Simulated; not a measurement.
Molecular dynamics of Si2H5Cl3 (part 1 of 2)

System: Si2H5Cl3.
Method: RKS B3LYP-D4/def2-SVP.

It belongs to a series of runs on one base structure; here: dynamics from the highest image of the converged band.

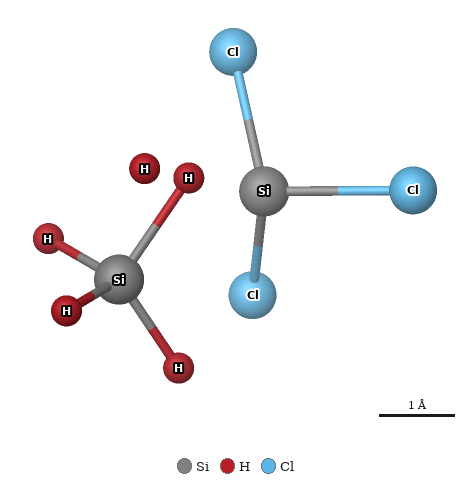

Figure 1. The structure as given in the input (ball-and-stick view, seen at a tilt). Bond lengths as drawn: Cl–Si 2.09 Å and H–Si 1.48 to 1.67 Å.

Key numbers:

| quantity | value |
| --- | --- |
| outcome | finished |
| mean temperature over the second half | 1809 K |
| trajectory | 77 steps, 38.5 fs |
| ensemble | nve |
| temperature in the input | 100.0 K |
| time step | 0.5 fs |
| potential energy (last step) | −53393.2534 eV |
| mean-field energy (last step) | −53392.7132 eV |
| largest force (length of the vector) (last step) | 1.285 eV/Å |
| hardware | 2 threads of Arm Neoverse V1, 24 GiB of memory available, shared host |
| wall time | 4.4 min (CPU time 8.7 min) |
| peak memory | 0.3 GiB |

Notes:

So short a trajectory is not equilibrated.

Input:
```yaml
crystal:
  periodic: [false, false, false]
  atoms:
    - { symbol: Si, position_ang: [-0.865238, -0.9302, -0.60479] }
    - { symbol: H, position_ang: [0.551061, -0.520399, 0.799572] }
    - { symbol: Cl, position_ang: [0.107708, -2.488554, -1.611418] }
    - { symbol: Cl, position_ang: [-2.425204, -1.78349, 0.500561] }
    - { symbol: Cl, position_ang: [-1.759915, 0.282695, -2.059908] }
    - { symbol: H, position_ang: [1.320596, -0.317259, 1.373636] }
    - { symbol: Si, position_ang: [0.710116, 1.109044, 0.475645] }
    - { symbol: H, position_ang: [-0.61188, 1.796315, 0.372819] }
    - { symbol: H, position_ang: [1.509561, 0.963597, -0.762062] }
    - { symbol: H, position_ang: [1.463196, 1.888252, 1.515745] }
basis:
  gaussian: { orbitals: def2-SVP }
hamiltonian:
  xc: b3lyp
  dispersion: d4
md:
  timestep: 0.5
  n_steps: 77
  ensemble: nve
  temperature: 100.0
  initial_velocities: maxwell_boltzmann
  seed: 11468
```

Launched with:
```bash
dft run input.yaml --threads 2 --pin off --max-ram 3072MiB --backend cpu --events-out ev --progress --plain --runs-dir out
```

What the program printed:
```
Engine: dft, aarch64-unknown-linux-gnu
Functional definition: B3LYP
  parameter a0 = 0.2
  parameter ax = 0.72
  parameter ac = 0.81
  exchange = (1 - a0 - ax)*slater_x + ax*b88_x + a0*exact_x
  correlation = (1 - ac)*vwn_rpa_c + ac*lyp_c
1143 factors; integrals over basis functions are off by at most 4.2e-4 eV
mean field evaluation 1: about -53389.5022 eV, gradient 1.8e1 eV
mean field evaluation 2: about -53389.2615 eV, gradient 2.1e1 eV
mean field evaluation 4: about -53390.3706 eV, gradient 8.2e-1 eV
mean field evaluation 8: about -53390.3724 eV, gradient 1.1e-2 eV
mean field -53390.37244082 eV, -1962.0599979058 hartree, gradient 6.8e-5 eV, S^2 0.000000; 0 other end points of the search recorded, 0 dependent functions left out
the calculation of the forces begins
reference -53390.37273504 eV, -1962.0600087181 hartree; 42, 42 occupied and 73, 73 virtual orbitals, 1143 factors
md step     0: t =     0.00 fs  T =   100.0 K  F+E_penalty+E_count = -53390.98304050 eV  E_kin = 0.103408 eV  conserved = -53390.87963250 eV  (23 SCF iters)
these checks for a lower state are left out or cut short: starts, cluster_reference, orbital_swaps, neighbouring_geometries, increment
1143 factors; integrals over basis functions are off by at most 4.2e-4 eV
mean field evaluation 16: about -53390.3716 eV, gradient 2.6e-4 eV
mean field -53390.37163709 eV, -1962.0599683692 hartree, gradient 2.0e-5 eV, S^2 0.000000; 0 other end points of the search recorded, 0 dependent functions left out
the calculation of the forces begins
reference -53390.37193141 eV, -1962.0599791853 hartree; 42, 42 occupied and 73, 73 virtual orbitals, 1143 factors
md step     1: t =     0.50 fs  T =    99.4 K  F+E_penalty+E_count = -53390.98237276 eV  E_kin = 0.102744 eV  conserved = -53390.87962836 eV  (22 SCF iters)
[... from here on the SCF iterations and repeated set-up lines of each step are left out, up to the last step ...]
md step     2: t =     1.00 fs  T =    97.6 K  F+E_penalty+E_count = -53390.98057116 eV  E_kin = 0.100953 eV  conserved = -53390.87961823 eV  (22 SCF iters)
md step     3: t =     1.50 fs  T =    95.0 K  F+E_penalty+E_count = -53390.97780092 eV  E_kin = 0.098198 eV  conserved = -53390.87960257 eV  (22 SCF iters)
md step     4: t =     2.00 fs  T =    91.6 K  F+E_penalty+E_count = -53390.97430837 eV  E_kin = 0.094724 eV  conserved = -53390.87958407 eV  (22 SCF iters)
md step     5: t =     2.50 fs  T =    87.8 K  F+E_penalty+E_count = -53390.97038431 eV  E_kin = 0.090819 eV  conserved = -53390.87956518 eV  (22 SCF iters)
md step     6: t =     3.00 fs  T =    83.9 K  F+E_penalty+E_count = -53390.96632618 eV  E_kin = 0.086778 eV  conserved = -53390.87954830 eV  (22 SCF iters)
md step     7: t =     3.50 fs  T =    80.1 K  F+E_penalty+E_count = -53390.96240127 eV  E_kin = 0.082866 eV  conserved = -53390.87953516 eV  (22 SCF iters)
md step     8: t =     4.00 fs  T =    76.7 K  F+E_penalty+E_count = -53390.95881876 eV  E_kin = 0.079292 eV  conserved = -53390.87952694 eV  (22 SCF iters)
md step     9: t =     4.50 fs  T =    73.7 K  F+E_penalty+E_count = -53390.95571276 eV  E_kin = 0.076189 eV  conserved = -53390.87952345 eV  (22 SCF iters)
md step    10: t =     5.00 fs  T =    71.2 K  F+E_penalty+E_count = -53390.95314089 eV  E_kin = 0.073617 eV  conserved = -53390.87952423 eV  (23 SCF iters)
md step    11: t =     5.50 fs  T =    69.2 K  F+E_penalty+E_count = -53390.95109367 eV  E_kin = 0.071566 eV  conserved = -53390.87952784 eV  (22 SCF iters)
md step    12: t =     6.00 fs  T =    67.7 K  F+E_penalty+E_count = -53390.94951537 eV  E_kin = 0.069983 eV  conserved = -53390.87953279 eV  (22 SCF iters)
md step    13: t =     6.50 fs  T =    66.5 K  F+E_penalty+E_count = -53390.94832949 eV  E_kin = 0.068792 eV  conserved = -53390.87953742 eV  (22 SCF iters)
md step    14: t =     7.00 fs  T =    65.7 K  F+E_penalty+E_count = -53390.94746542 eV  E_kin = 0.067926 eV  conserved = -53390.87953944 eV  (23 SCF iters)
md step    15: t =     7.50 fs  T =    65.1 K  F+E_penalty+E_count = -53390.94688623 eV  E_kin = 0.067347 eV  conserved = -53390.87953879 eV  (23 SCF iters)
md step    16: t =     8.00 fs  T =    64.9 K  F+E_penalty+E_count = -53390.94660470 eV  E_kin = 0.067071 eV  conserved = -53390.87953418 eV  (23 SCF iters)
md step    17: t =     8.50 fs  T =    65.0 K  F+E_penalty+E_count = -53390.94669719 eV  E_kin = 0.067172 eV  conserved = -53390.87952542 eV  (23 SCF iters)
md step    18: t =     9.00 fs  T =    65.6 K  F+E_penalty+E_count = -53390.94730571 eV  E_kin = 0.067792 eV  conserved = -53390.87951329 eV  (22 SCF iters)
md step    19: t =     9.50 fs  T =    66.9 K  F+E_penalty+E_count = -53390.94862954 eV  E_kin = 0.069131 eV  conserved = -53390.87949880 eV  (22 SCF iters)
md step    20: t =    10.00 fs  T =    69.1 K  F+E_penalty+E_count = -53390.95091057 eV  E_kin = 0.071427 eV  conserved = -53390.87948316 eV  (24 SCF iters)
md step    21: t =    10.50 fs  T =    72.5 K  F+E_penalty+E_count = -53390.95441602 eV  E_kin = 0.074949 eV  conserved = -53390.87946726 eV  (23 SCF iters)
md step    22: t =    11.00 fs  T =    77.3 K  F+E_penalty+E_count = -53390.95942599 eV  E_kin = 0.079975 eV  conserved = -53390.87945135 eV  (23 SCF iters)
md step    23: t =    11.50 fs  T =    83.9 K  F+E_penalty+E_count = -53390.96622937 eV  E_kin = 0.086794 eV  conserved = -53390.87943494 eV  (23 SCF iters)
md step    24: t =    12.00 fs  T =    92.6 K  F+E_penalty+E_count = -53390.97512826 eV  E_kin = 0.095711 eV  conserved = -53390.87941750 eV  (23 SCF iters)
md step    25: t =    12.50 fs  T =   103.5 K  F+E_penalty+E_count = -53390.98644498 eV  E_kin = 0.107047 eV  conserved = -53390.87939839 eV  (23 SCF iters)
md step    26: t =    13.00 fs  T =   117.2 K  F+E_penalty+E_count = -53391.00052818 eV  E_kin = 0.121150 eV  conserved = -53390.87937812 eV  (23 SCF iters)
md step    27: t =    13.50 fs  T =   133.8 K  F+E_penalty+E_count = -53391.01775030 eV  E_kin = 0.138393 eV  conserved = -53390.87935700 eV  (23 SCF iters)
md step    28: t =    14.00 fs  T =   153.9 K  F+E_penalty+E_count = -53391.03850033 eV  E_kin = 0.159164 eV  conserved = -53390.87933603 eV  (23 SCF iters)
md step    29: t =    14.50 fs  T =   177.8 K  F+E_penalty+E_count = -53391.06317000 eV  E_kin = 0.183854 eV  conserved = -53390.87931602 eV  (23 SCF iters, 3 dispersion substeps)
md step    30: t =    15.00 fs  T =   205.8 K  F+E_penalty+E_count = -53391.09214080 eV  E_kin = 0.212842 eV  conserved = -53390.87929845 eV  (23 SCF iters, 3 dispersion substeps)
md step    31: t =    15.50 fs  T =   238.4 K  F+E_penalty+E_count = -53391.12577115 eV  E_kin = 0.246488 eV  conserved = -53390.87928354 eV  (23 SCF iters, 3 dispersion substeps)
md step    32: t =    16.00 fs  T =   275.7 K  F+E_penalty+E_count = -53391.16439033 eV  E_kin = 0.285118 eV  conserved = -53390.87927203 eV  (23 SCF iters, 3 dispersion substeps)
md step    33: t =    16.50 fs  T =   318.2 K  F+E_penalty+E_count = -53391.20828891 eV  E_kin = 0.329023 eV  conserved = -53390.87926569 eV  (23 SCF iters, 3 dispersion substeps)
md step    34: t =    17.00 fs  T =   366.0 K  F+E_penalty+E_count = -53391.25769715 eV  E_kin = 0.378430 eV  conserved = -53390.87926682 eV  (24 SCF iters, 3 dispersion substeps)
md step    35: t =    17.50 fs  T =   419.2 K  F+E_penalty+E_count = -53391.31274666 eV  E_kin = 0.433468 eV  conserved = -53390.87927888 eV  (24 SCF iters, 3 dispersion substeps)
md step    36: t =    18.00 fs  T =   477.8 K  F+E_penalty+E_count = -53391.37341580 eV  E_kin = 0.494109 eV  conserved = -53390.87930718 eV  (24 SCF iters, 3 dispersion substeps)
md step    37: t =    18.50 fs  T =   541.7 K  F+E_penalty+E_count = -53391.43946725 eV  E_kin = 0.560114 eV  conserved = -53390.87935279 eV  (24 SCF iters, 3 dispersion substeps)
md step    38: t =    19.00 fs  T =   610.2 K  F+E_penalty+E_count = -53391.51041879 eV  E_kin = 0.631003 eV  conserved = -53390.87941586 eV  (24 SCF iters, 3 dispersion substeps)
md step    39: t =    19.50 fs  T =   682.8 K  F+E_penalty+E_count = -53391.58555728 eV  E_kin = 0.706066 eV  conserved = -53390.87949083 eV  (24 SCF iters, 3 dispersion substeps)
md step    40: t =    20.00 fs  T =   758.6 K  F+E_penalty+E_count = -53391.66402680 eV  E_kin = 0.784459 eV  conserved = -53390.87956801 eV  (24 SCF iters, 3 dispersion substeps)
md step    41: t =    20.50 fs  T =   836.8 K  F+E_penalty+E_count = -53391.74497173 eV  E_kin = 0.865335 eV  conserved = -53390.87963643 eV  (24 SCF iters, 3 dispersion substeps)
md step    42: t =    21.00 fs  T =   916.7 K  F+E_penalty+E_count = -53391.82766544 eV  E_kin = 0.947977 eV  conserved = -53390.87968834 eV  (23 SCF iters, 3 dispersion substeps)
md step    43: t =    21.50 fs  T =   997.8 K  F+E_penalty+E_count = -53391.91151589 eV  E_kin = 1.031790 eV  conserved = -53390.87972609 eV  (22 SCF iters, 3 dispersion substeps)
md step    44: t =    22.00 fs  T =  1079.4 K  F+E_penalty+E_count = -53391.99590147 eV  E_kin = 1.116145 eV  conserved = -53390.87975671 eV  (22 SCF iters, 3 dispersion substeps)
md step    45: t =    22.50 fs  T =  1160.7 K  F+E_penalty+E_count = -53392.08002124 eV  E_kin = 1.200233 eV  conserved = -53390.87978832 eV  (22 SCF iters, 3 dispersion substeps)
md step    46: t =    23.00 fs  T =  1240.8 K  F+E_penalty+E_count = -53392.16295337 eV  E_kin = 1.283130 eV  conserved = -53390.87982303 eV  (22 SCF iters, 3 dispersion substeps)
md step    47: t =    23.50 fs  T =  1319.0 K  F+E_penalty+E_count = -53392.24385296 eV  E_kin = 1.363998 eV  conserved = -53390.87985530 eV  (22 SCF iters, 3 dispersion substeps)
md step    48: t =    24.00 fs  T =  1394.7 K  F+E_penalty+E_count = -53392.32210261 eV  E_kin = 1.442226 eV  conserved = -53390.87987663 eV  (23 SCF iters, 3 dispersion substeps)
md step    49: t =    24.50 fs  T =  1467.5 K  F+E_penalty+E_count = -53392.39738455 eV  E_kin = 1.517504 eV  conserved = -53390.87988020 eV  (23 SCF iters, 3 dispersion substeps)
md step    50: t =    25.00 fs  T =  1537.4 K  F+E_penalty+E_count = -53392.46970279 eV  E_kin = 1.589836 eV  conserved = -53390.87986703 eV  (23 SCF iters, 3 dispersion substeps)
md step    51: t =    25.50 fs  T =  1604.8 K  F+E_penalty+E_count = -53392.53931758 eV  E_kin = 1.659471 eV  conserved = -53390.87984683 eV  (23 SCF iters, 3 dispersion substeps)
md step    52: t =    26.00 fs  T =  1669.8 K  F+E_penalty+E_count = -53392.60657694 eV  E_kin = 1.726744 eV  conserved = -53390.87983279 eV  (23 SCF iters, 3 dispersion substeps)
md step    53: t =    26.50 fs  T =  1732.8 K  F+E_penalty+E_count = -53392.67170720 eV  E_kin = 1.791871 eV  conserved = -53390.87983573 eV  (23 SCF iters, 3 dispersion substeps)
md step    54: t =    27.00 fs  T =  1793.7 K  F+E_penalty+E_count = -53392.73465644 eV  E_kin = 1.854799 eV  conserved = -53390.87985713 eV  (23 SCF iters, 3 dispersion substeps)
md step    55: t =    27.50 fs  T =  1852.1 K  F+E_penalty+E_count = -53392.79506993 eV  E_kin = 1.915179 eV  conserved = -53390.87989100 eV  (23 SCF iters, 3 dispersion substeps)
md step    56: t =    28.00 fs  T =  1907.5 K  F+E_penalty+E_count = -53392.85239909 eV  E_kin = 1.972475 eV  conserved = -53390.87992368 eV  (23 SCF iters, 3 dispersion substeps)
md step    57: t =    28.50 fs  T =  1959.4 K  F+E_penalty+E_count = -53392.90611097 eV  E_kin = 2.026168 eV  conserved = -53390.87994281 eV  (23 SCF iters, 3 dispersion substeps)
md step    58: t =    29.00 fs  T =  2007.5 K  F+E_penalty+E_count = -53392.95588002 eV  E_kin = 2.075936 eV  conserved = -53390.87994397 eV  (23 SCF iters, 3 dispersion substeps)
md step    59: t =    29.50 fs  T =  2051.8 K  F+E_penalty+E_count = -53393.00165354 eV  E_kin = 2.121718 eV  conserved = -53390.87993531 eV  (23 SCF iters, 3 dispersion substeps)
md step    60: t =    30.00 fs  T =  2092.3 K  F+E_penalty+E_count = -53393.04355093 eV  E_kin = 2.163622 eV  conserved = -53390.87992888 eV  (23 SCF iters, 3 dispersion substeps)
md step    61: t =    30.50 fs  T =  2129.2 K  F+E_penalty+E_count = -53393.08167720 eV  E_kin = 2.201743 eV  conserved = -53390.87993425 eV  (23 SCF iters, 3 dispersion substeps)
md step    62: t =    31.00 fs  T =  2162.3 K  F+E_penalty+E_count = -53393.11598255 eV  E_kin = 2.236035 eV  conserved = -53390.87994803 eV  (23 SCF iters, 3 dispersion substeps)
md step    63: t =    31.50 fs  T =  2191.7 K  F+E_penalty+E_count = -53393.14630595 eV  E_kin = 2.266348 eV  conserved = -53390.87995813 eV  (24 SCF iters, 3 dispersion substeps)
md step    64: t =    32.00 fs  T =  2217.0 K  F+E_penalty+E_count = -53393.17255244 eV  E_kin = 2.292598 eV  conserved = -53390.87995449 eV  (23 SCF iters, 3 dispersion substeps)
md step    65: t =    32.50 fs  T =  2238.6 K  F+E_penalty+E_count = -53393.19484876 eV  E_kin = 2.314916 eV  conserved = -53390.87993295 eV  (23 SCF iters, 3 dispersion substeps)
md step    66: t =    33.00 fs  T =  2256.8 K  F+E_penalty+E_count = -53393.21359115 eV  E_kin = 2.333691 eV  conserved = -53390.87990021 eV  (23 SCF iters, 3 dispersion substeps)
md step    67: t =    33.50 fs  T =  2272.0 K  F+E_penalty+E_count = -53393.22933231 eV  E_kin = 2.349460 eV  conserved = -53390.87987186 eV  (23 SCF iters, 3 dispersion substeps)
md step    68: t =    34.00 fs  T =  2284.8 K  F+E_penalty+E_count = -53393.24255717 eV  E_kin = 2.362699 eV  conserved = -53390.87985772 eV  (23 SCF iters, 3 dispersion substeps)
md step    69: t =    34.50 fs  T =  2295.4 K  F+E_penalty+E_count = -53393.25351574 eV  E_kin = 2.373656 eV  conserved = -53390.87986020 eV  (23 SCF iters, 3 dispersion substeps)
md step    70: t =    35.00 fs  T =  2303.8 K  F+E_penalty+E_count = -53393.26217666 eV  E_kin = 2.382302 eV  conserved = -53390.87987490 eV  (23 SCF iters, 3 dispersion substeps)
md step    71: t =    35.50 fs  T =  2309.7 K  F+E_penalty+E_count = -53393.26830679 eV  E_kin = 2.388418 eV  conserved = -53390.87988889 eV  (23 SCF iters, 3 dispersion substeps)
md step    72: t =    36.00 fs  T =  2313.0 K  F+E_penalty+E_count = -53393.27166921 eV  E_kin = 2.391781 eV  conserved = -53390.87988864 eV  (23 SCF iters, 3 dispersion substeps)
```
